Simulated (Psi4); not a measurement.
## Run report: SOF$_{2}$, excited-state calculation

The run: excited-state calculation of SOF$_{2}$. Method and program: TDA (PBE0)/def2-SVP, RKS (Psi4 1.11).

The geometry comes from this level: PBE0-D4/def2-TZVP.

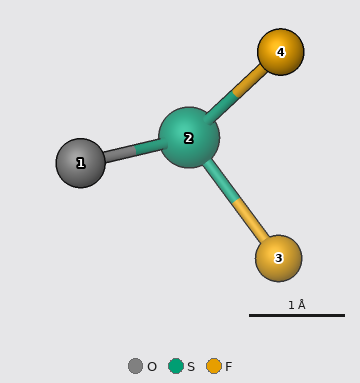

*The input geometry (ball-and-stick view, seen at a tilt; atoms are numbered from 1 in the order of the input).*

Input file (job.inp):
```python
memory 1.6 GB

molecule m {
  0 1
  O      0.932400     0.066600    -1.017800
  S     -0.151300    -0.426200    -0.245700
  F     -1.124400     0.804200     0.000400
  F      0.343300    -0.444600     1.263100
  units angstrom
  symmetry c1
}

set basis def2-SVP
set puream true
set scf_type direct
set dft_radial_points 99
set dft_spherical_points 590
set ints_tolerance 1e-06
set maxiter 60
set save_jk true

from psi4.driver.procrouting.response.scf_response import tdscf_excitations
e_tot, wfn = energy('pbe0', return_wfn=True)
states = tdscf_excitations(wfn, states=4, tda=True)
```

Command:
```bash
psi4 -n 1 job.inp job.out
```

The program's output:
```
Psi4 1.11 release

   => Loading Basis Set <=

    Name: DEF2-SVP
    Role: ORBITAL
    Keyword: BASIS

         ---------------------------------------------------------
                                   SCF
                              RKS Reference
                        1 Threads,   1525 MiB Core
         ---------------------------------------------------------

  ==> Geometry <==

    Molecular point group: c1
    Full point group: C1

    Geometry (in Angstrom), charge = 0, multiplicity = 1:

       Center              X                  Y                   Z               Mass
    ------------   -----------------  -----------------  -----------------  -----------------
         O            0.987811337382     0.133249103097    -1.016279829844    15.994914619570
         S           -0.095888662618    -0.359550896903    -0.244179829844    31.972071174400
         F           -1.068988662618     0.870849103097     0.001920170156    18.998403162730
         F            0.398711337382    -0.377950896903     1.264620170156    18.998403162730

  Running in c1 symmetry.

  Rotational constants: A =      0.28509  B =      0.27837  C =      0.16483 [cm^-1]
  Rotational constants: A =   8546.79326  B =   8345.33365  C =   4941.51750 [MHz]
  Nuclear repulsion =  193.929517133174812

  Charge       = 0
  Multiplicity = 1
  Electrons    = 42
  Nalpha       = 21
  Nbeta        = 21

  ==> Algorithm <==

  SCF Algorithm Type is DIRECT.
  DIIS enabled.
  MOM disabled.
  Fractional occupation disabled.
  Guess Type is SAD.
  Energy threshold   = 1.00e-06
  Density threshold  = 1.00e-06
  Integral threshold = 1.00e-06

  ==> Primary Basis <==

  Basis Set: DEF2-SVP
    Blend: DEF2-SVP
    Number of shells: 26
    Number of basis functions: 60
    Number of Cartesian functions: 64
    Spherical Harmonics?: true
    Max angular momentum: 2

  ==> DFT Potential <==

   => LibXC <=

    Version 7.1.2

   => Composite Functional: PBE0 <=

    PBE0 Hyb-GGA Exchange-Correlation Functional

    Deriv               =              1
    GGA                 =           TRUE
    Meta                =          FALSE

    Exchange Hybrid     =           TRUE
    MP2 Hybrid          =          FALSE

   => Exchange Functionals <=

    0.7500   Perdew, Burke & Ernzerhof

   => Exact (HF) Exchange <=

    0.2500               HF

   => Correlation Functionals <=

    1.0000   Perdew, Burke & Ernzerhof

   => LibXC Density Thresholds  <==

    XC_HYB_GGA_XC_PBEH:  1.00E-15

   => Molecular Quadrature <=

    Radial Scheme          =       TREUTLER
    Pruning Scheme         =           NONE
    Nuclear Scheme         =       TREUTLER

    Blocking Scheme        =         OCTREE
    BS radius alpha        =              1
    Pruning alpha          =              1
    Radial Points          =             99
    Spherical Points       =            590
    Total Points           =         220820
    Total Blocks           =           1675
    Max Points             =            256
    Max Functions          =             59
    Weights Tolerance      =       1.00E-15

   => Loading Basis Set <=

    Name: (DEF2-SVP AUX)
    Role: JKFIT
    Keyword: DF_BASIS_SCF

  Starting with a DF guess...

  ==> Integral Setup <==

  DFHelper Memory: AOs need 0.011 GiB; user supplied 0.795 GiB.
  SCF_SUBTYPE=INCORE selected. In-core MEM_DF algorithm will be used.
  Using in-core AOs.

  ==> MemDFJK: Density-Fitted J/K Matrices <==

    J tasked:                   Yes
    K tasked:                   Yes
    wK tasked:                   No
    Memory [MiB]:               813
    Algorithm:                 Core
    Schwarz Cutoff:           1E-06
    Mask sparsity (%):       3.7778
    Fitting Condition:        1E-10

   => Auxiliary Basis Set <=

  Basis Set: (DEF2-SVP AUX)
    Blend: DEF2-UNIVERSAL-JKFIT
    Number of shells: 113
    Number of basis functions: 359
    Number of Cartesian functions: 434
    Spherical Harmonics?: true
    Max angular momentum: 4

  Cached 100.0% of DFT collocation blocks in 0.323 [GiB].

  Minimum eigenvalue in the overlap matrix is 1.3072272043E-02.
  Reciprocal condition number of the overlap matrix is 3.7477266534E-03.
    Using symmetric orthogonalization.

  ==> Pre-Iterations <==

  SCF Guess: Superposition of Atomic Densities via on-the-fly atomic UHF (no occupation information).

   -------------------------
    Irrep   Nso     Nmo
   -------------------------
     A         60      60
   -------------------------
    Total      60      60
   -------------------------

  ==> Iterations <==

                           Total Energy        Delta E     RMS |[F,P]|

   @DF-RKS iter SAD:  -672.36741390175553   -6.72367e+02   0.00000e+00
   @DF-RKS iter   1:  -672.10597531742519    2.61439e-01   1.20064e-02 ADIIS/DIIS
   @DF-RKS iter   2:  -671.35291105264560    7.53064e-01   2.53939e-02 ADIIS/DIIS
   @DF-RKS iter   3:  -672.27872007803774   -9.25809e-01   4.26130e-03 ADIIS/DIIS
   @DF-RKS iter   4:  -672.29744306823534   -1.87230e-02   1.60217e-03 ADIIS/DIIS
   @DF-RKS iter   5:  -672.30062584521875   -3.18278e-03   1.29558e-04 ADIIS/DIIS
   @DF-RKS iter   6:  -672.30065379534460   -2.79501e-05   2.88588e-05 DIIS
   @DF-RKS iter   7:  -672.30065509213421   -1.29679e-06   3.45373e-06 DIIS
   @DF-RKS iter   8:  -672.30065511283715   -2.07029e-08   8.13181e-07 DIIS

  DF guess converged.

  ==> DirectJK: Integral-Direct J/K Matrices <==

    J tasked:                  Yes
    K tasked:                  Yes
    wK tasked:                  No
    Integrals threads:           1
    Screening Type:           CSAM
    Screening Cutoff:        1E-06
    Incremental Fock:           No

   @RKS iter   9:  -672.30069666818667   -6.72301e+02   2.22987e-06 DIIS
   @RKS iter  10:  -672.30069667599128   -7.80460e-09   9.33610e-07 DIIS
  Energy and wave function converged.

  ==> Post-Iterations <==

   Electrons on quadrature grid:
      Ntotal   =   41.9999976035 ; deviation = -2.397e-06

    Orbital Energies [Eh]
    ---------------------

    Doubly Occupied:

       1A    -89.246679     2A    -24.821584     3A    -24.821456
       4A    -19.253714     5A     -8.226718     6A     -6.168694
       7A     -6.168092     8A     -6.159338     9A     -1.318079
      10A     -1.250936    11A     -1.126996    12A     -0.741930
      13A     -0.614272    14A     -0.580256    15A     -0.548636
      16A     -0.500093    17A     -0.492037    18A     -0.466555
      19A     -0.426149    20A     -0.399047    21A     -0.348298

    Virtual:

      22A     -0.031381    23A      0.017726    24A      0.107519
      25A      0.309891    26A      0.534997    27A      0.537949
      28A      0.588348    29A      0.631729    30A      0.643479
      31A      0.698329    32A      0.838363    33A      0.841071
      34A      0.986987    35A      0.987784    36A      1.124364
      37A      1.139816    38A      1.159137    39A      1.179534
      40A      1.224185    41A      1.294221    42A      1.325626
      43A      1.339640    44A      1.635513    45A      1.869123
      46A      2.587160    47A      2.591368    48A      2.722593
      49A      2.745140    50A      3.008265    51A      3.021643
      52A      3.022400    53A      3.028602    54A      3.030736
      55A      3.115278    56A      3.160032    57A      3.173672
      58A      3.260840    59A      3.468328    60A      3.521194

    Final Occupation by Irrep:
              A
    DOCC [    21 ]
    NA   [    21 ]
    NB   [    21 ]

  @RKS Final Energy:  -672.30069667599128

   => Energetics <=

    Nuclear Repulsion Energy =            193.9295171331748122
    One-Electron Energy =               -1315.6256479222843154
    Two-Electron Energy =                 490.9190354571370563
    DFT Exchange-Correlation Energy =     -41.5236013440188358
    Empirical Dispersion Energy =           0.0000000000000000
    VV10 Nonlocal Energy =                  0.0000000000000000
    Total Energy =                       -672.3006966759912757

Computation Completed

Properties will be evaluated at   0.000000,   0.000000,   0.000000 [a0]

Properties computed using the SCF density matrix

 Multipole Moments:

 ------------------------------------------------------------------------------------
     Multipole            Electronic (a.u.)      Nuclear  (a.u.)        Total (a.u.)
 ------------------------------------------------------------------------------------

 L = 1.  Multiply by 2.5417464519 to convert [e a0] to [Debye]
 Dipole X            :         -1.0833387            0.6345250           -0.4488137
 Dipole Y            :         -0.0620186           -0.4738255           -0.5358441
 Dipole Z            :          1.1976653           -1.2061231           -0.0084578
 Magnitude           :                                                    0.6990237

 ------------------------------------------------------------------------------------

	total time  =          5 seconds =       0.08 minutes

******************************************************************************************
**********                               WARNING                                **********
**********       The names of excited state variables changed between 1.5       **********
**********     and 1.6. For a quick solution, remove the symmetry specifier     **********
**********   from the variable name. For full details, see 'Notes on Psivars'   **********
**********                        in the documentation.                         **********
******************************************************************************************

         ---------------------------------------------------------
                         TDSCF excitation energies
         ---------------------------------------------------------

  ==> Options <==

     Residual threshold  : 1.0000e-04
     Initial guess       : denominators
     Reference           : RHF
     Solver type         : TDA (Davidson)

  ==> Requested Excitations <==

      4 singlet states with A symmetry

  ==> Seeking the lowest 4 singlet states with A symmetry

                         Generalized Davidson Solver

  ==> Options <==

    Max number of iterations        = 60
    Eigenvector tolerance           = 1.0000e-04
    Max number of expansion vectors = 800

  => Iterations <=
                           Max[D[value]]     Max[|R|]   # vectors
  DavidsonSolver iter   1:   3.41339e-01  8.02007e-02     16
  DavidsonSolver iter   2:   6.26741e-03  1.36556e-02     20
  DavidsonSolver iter   3:   1.30238e-04  3.44666e-03     24
  DavidsonSolver iter   4:   9.49097e-06  5.56746e-04     28
  DavidsonSolver iter   5:   2.40860e-07  1.02741e-04     32
  DavidsonSolver iter   6:   8.63764e-09  2.49018e-05     33      Converged

******************************************************************************************
**********                               WARNING                                **********
**********  Length-gauge rotatory strengths are **NOT** gauge-origin invariant  **********
******************************************************************************************

                                    Excitation Energy         Total Energy        Oscillator Strength             Rotatory Strength
     #   Sym: GS->ES (Trans)        au              eV              au          au (length)    au (velocity)    au (length)    au (velocity)
    ---- -------------------- --------------- --------------- --------------- --------------- --------------- --------------- ---------------
     1        A->A (1 A)       0.25610         6.96876        -672.04460       0.0364          0.0018          0.0000         -0.0000
     2        A->A (1 A)       0.29938         8.14655        -672.00132       0.0079          0.0001         -0.0000          0.0000
     3        A->A (1 A)       0.32299         8.78894        -671.97771       0.0149          0.0001          0.0000          0.0000
     4        A->A (1 A)       0.33968         9.24326        -671.96101       0.0034          0.0005         -0.0000          0.0000

Contributing excitations
Only contributions with abs(coeff) > 1.00e-01 will be printed:

Excited State    1 (1 A):   0.25610 au   177.91 nm f = 0.0364
  Sums of squares: Xssq =  1.000000e+00
     16a  ->  22a     0.110875 ( 1.229%)
     19a  ->  22a    -0.208653 ( 4.354%)
     21a  ->  22a    -0.959780 (92.118%)

Excited State    2 (1 A):   0.29938 au   152.19 nm f = 0.0079
  Sums of squares: Xssq =  1.000000e+00
     20a  ->  22a    -0.682937 (46.640%)
     21a  ->  23a     0.717201 (51.438%)

Excited State    3 (1 A):   0.32299 au   141.07 nm f = 0.0149
  Sums of squares: Xssq =  1.000000e+00
     19a  ->  22a    -0.954721 (91.149%)
     20a  ->  23a     0.182731 ( 3.339%)
     21a  ->  22a     0.182490 ( 3.330%)

Excited State    4 (1 A):   0.33968 au   134.13 nm f = 0.0034
  Sums of squares: Xssq =  1.000000e+00
     19a  ->  22a    -0.174332 ( 3.039%)
     20a  ->  23a    -0.979932 (96.027%)

******************************************************************************************
**********                               WARNING                                **********
**********       The names of excited state variables changed between 1.5       **********
**********     and 1.6. For a quick solution, remove the symmetry specifier     **********
**********   from the variable name. For full details, see 'Notes on Psivars'   **********
**********                        in the documentation.                         **********
******************************************************************************************

    Psi4 run time: 0:00:11.88
```

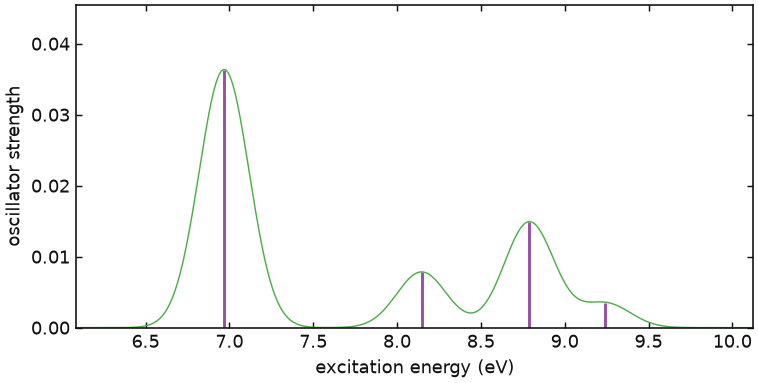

*Computed excitations as sticks (degenerate states added up, dark ones marked on the axis), with a Gaussian envelope of 0.35 eV full width at half maximum, scaled to the tallest.*

Of the 4 states the lowest lies at 6.97 eV (f = 0.036); the strongest line is at 6.97 eV, or 178 nm (f = 0.036).

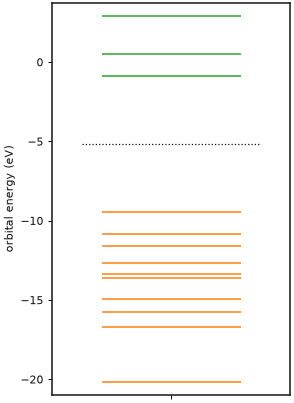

*Orbital energies near the frontier; the dotted line parts filled from empty levels, and levels within 0.02 eV of each other stand side by side.*

Highest filled −9.48 eV, lowest empty −0.85 eV, 8.63 eV apart.

Key numbers:

```tsv
quantity	value
outcome	converged
total energy	−672.300697 hartree
basis functions	60
HOMO	−9.48 eV
LUMO	−0.85 eV
dipole moment	1.78 D
lowest excitation	6.97 eV
hardware	1 thread of INTEL XEON PLATINUM @ 2.10GHz (Emerald Rapids), 24 GiB of memory available, shared host
wall time	13 s
peak memory	0.55 GiB
```
